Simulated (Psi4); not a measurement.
# CH3NO (formaldoxime): wB97M-V/def2-TZVP

What is the energy change on altering one bond length of CH3NO (formaldoxime) at wB97M-V/def2-TZVP? 

The calculation is run with Psi4 1.11.

2 further runs of the same task are left out: 2 set aside as unsound or not needed. Runs told in other sessions of the task aren't counted.

### 1 The system as given

CH3NO: 6 atoms, total charge 0, spin state singlet. As SMILES, `C=NO`. The shape is that of a PBE0-D4/def2-TZVP optimisation. This is one conformer, not always the lowest.

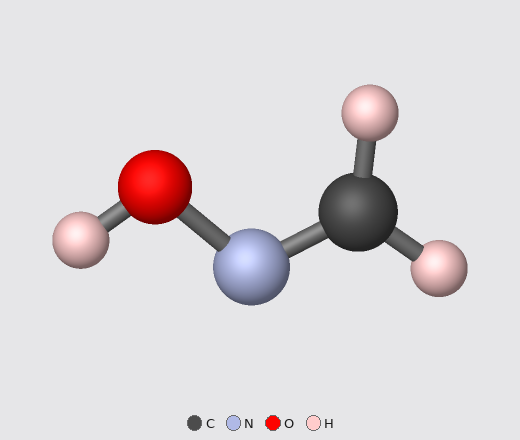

The structure, seen from a chosen angle (carbon dark grey, nitrogen light blue, oxygen red, hydrogen pink).

### 2 The energy at wB97M-V/def2-TZVP

The input, calc.in:

```
memory 2200 mb

molecule m {
  0 1
  C     -0.641460     0.275060    -0.529500
  N     -0.060370    -0.588400     0.185960
  O      1.092090    -0.094130     0.757850
  H     -1.557810    -0.036720    -1.015390
  H     -0.256650     1.285210    -0.662960
  H      1.424190    -0.841030     1.264030
  symmetry c1
  no_reorient
  no_com
}

set {
  reference            rks
  puream               true
  e_convergence        1e-09
  d_convergence        1e-08
  scf_type             pk
  dft_radial_points    99
  dft_spherical_points 590
}

E = energy('wb97m-v/def2-TZVP')
print_variables()
```

Command:

```bash
$ psi4 -i calc.in -o calc.out -n 1
```

calc.out:

```text
[...]
  Running in c1 symmetry.
[...]
  Nuclear repulsion =   71.337756124117377
[...]
  Multiplicity = 1
[...]
  Nalpha       = 12
  Nbeta        = 12
[...]
    Number of basis functions: 111
[...]
   @RKS iter   1:  -169.72026044084313   -5.71930e-01   4.37602e-03 DIIS/ADIIS
[...]
   @RKS iter  12:  -169.82376233855169   -2.92744e-12   2.77506e-09 DIIS
[...]
    Orbital Energies [Eh]
    ---------------------
    Doubly Occupied:
       1A    -19.376056     2A    -14.566434     3A    -10.374546
       4A     -1.227073     5A     -0.991359     6A     -0.728168
       7A     -0.647563     8A     -0.582047     9A     -0.533147
      10A     -0.525715    11A     -0.389744    12A     -0.372832
[...]
  @RKS Final Energy:  -169.82376233855169
   => Energetics <=
    Nuclear Repulsion Energy =             71.3377561241173765
    One-Electron Energy =                -371.9123892561000275
    Two-Electron Energy =                 146.3193926498962298
    DFT Exchange-Correlation Energy =     -15.6658075451967029
    Empirical Dispersion Energy =           0.0000000000000000
    VV10 Nonlocal Energy =                  0.0972856887314388
    Total Energy =                       -169.8237623385516883
[...]
 Multipole Moments:
 ------------------------------------------------------------------------------------
     Multipole            Electronic (a.u.)      Nuclear  (a.u.)        Total (a.u.)
 ------------------------------------------------------------------------------------
 L = 1.  Multiply by 2.5417464519 to convert [e a0] to [Debye]
 Dipole X            :         -7.7345299            7.7008229           -0.0337070
 Dipole Y            :          5.3751017           -5.3177271            0.0573746
 Dipole Z            :         -7.1746097            7.1303146           -0.0442951
 Magnitude           :                                                    0.0799379
[...]
```

Wall time 71 s (1 thread of Intel Xeon 6975P-C (Granite Rapids), shared host); peak memory 1.1 GiB.

### 3 The distorted shape at the same level

The input, ch3no.xyz:

```xyz
6
CH3NO
C     -0.183261     0.430958    -0.286543
N      0.397829    -0.432502     0.428917
O      1.550289     0.061768     1.000807
H     -1.557810    -0.036720    -1.015390
H      0.201549     1.441108    -0.420003
H      1.882389    -0.685132     1.506987
```

The input, run_ase.py:

```python
import numpy as np
from ase.calculators.psi4 import Psi4
from ase.io import read

atoms = read('ch3no.xyz')
calc = Psi4(atoms=atoms, method='wb97m-v', basis='def2-TZVP', memory='2200MB', num_threads=1, charge=0, multiplicity=1, label='ch3no')
calc.psi4.set_options({'puream': True, 'e_convergence': 1e-09, 'd_convergence': 1e-08, 'scf_type': 'pk', 'dft_radial_points': 99, 'dft_spherical_points': 590})
atoms.calc = calc

print(f'energy: {atoms.get_potential_energy():.6f} eV')
```

Command:

```bash
$ python run_ase.py
```

ch3no.dat:

```text
[...]
  Running in c1 symmetry.
[...]
  Nuclear repulsion =   69.752149697331930
[...]
  Multiplicity = 1
[...]
  Nalpha       = 12
  Nbeta        = 12
[...]
    Number of basis functions: 111
[...]
   @RKS iter   1:  -169.61726176498257   -6.46260e-01   4.56670e-03 DIIS/ADIIS
[...]
   @RKS iter  12:  -169.74274157521151   -6.33804e-12   3.89928e-09 DIIS
[...]
    Orbital Energies [Eh]
    ---------------------
    Doubly Occupied:
       1A    -19.383028     2A    -14.571559     3A    -10.414947
       4A     -1.233343     5A     -0.993427     6A     -0.705491
       7A     -0.653043     8A     -0.578746     9A     -0.538486
      10A     -0.463765    11A     -0.385088    12A     -0.377686
[...]
  @RKS Final Energy:  -169.74274157521151
   => Energetics <=
    Nuclear Repulsion Energy =             69.7521496973319302
    One-Electron Energy =                -368.6738485846391882
    Two-Electron Energy =                 144.6405577315833000
    DFT Exchange-Correlation Energy =     -15.5587693086088823
    Empirical Dispersion Energy =           0.0000000000000000
    VV10 Nonlocal Energy =                  0.0971688891212939
    Total Energy =                       -169.7427415752115110
[...]
 Multipole Moments:
 ------------------------------------------------------------------------------------
     Multipole            Electronic (a.u.)      Nuclear  (a.u.)        Total (a.u.)
 ------------------------------------------------------------------------------------
 L = 1.  Multiply by 2.5417464519 to convert [e a0] to [Debye]
 Dipole X            :          1.3748306           -1.2944430            0.0803876
 Dipole Y            :         -0.5580717            0.6240752            0.0660034
 Dipole Z            :          1.1227822           -1.0949894            0.0277928
 Magnitude           :                                                    0.1076618
[...]
```

On the terminal:

```text
energy: -4618.935266 eV
```

It took 74 s on 1 thread of Intel Xeon 6975P-C (Granite Rapids), shared host; peak memory 1.1 GiB.

### 4 Outcome

Level: wB97M-V/def2-TZVP.

```
                                                         quantity          value
                                        first shape: total energy  -169.82376 Eh
                                       first shape: dipole moment         0.20 D
                                         first shape: HOMO energy      -10.15 eV
                                         first shape: LUMO energy        2.03 eV
                                       first shape: HOMO–LUMO gap       12.17 eV
                                    distorted shape: total energy  -169.74274 Eh
                                   distorted shape: dipole moment         0.27 D
                                     distorted shape: HOMO energy      -10.28 eV
                                     distorted shape: LUMO energy        1.14 eV
                                   distorted shape: HOMO–LUMO gap       11.42 eV
energy change with the C1–H4 bond stretched from 1.083 to 1.625 Å       2.205 eV
```

With the C1–H4 bond stretched from 1.083 to 1.625 Å the energy rises by 2.20 eV (213 kJ/mol). The first shape isn't relaxed at this level, so the change isn't measured from a minimum.
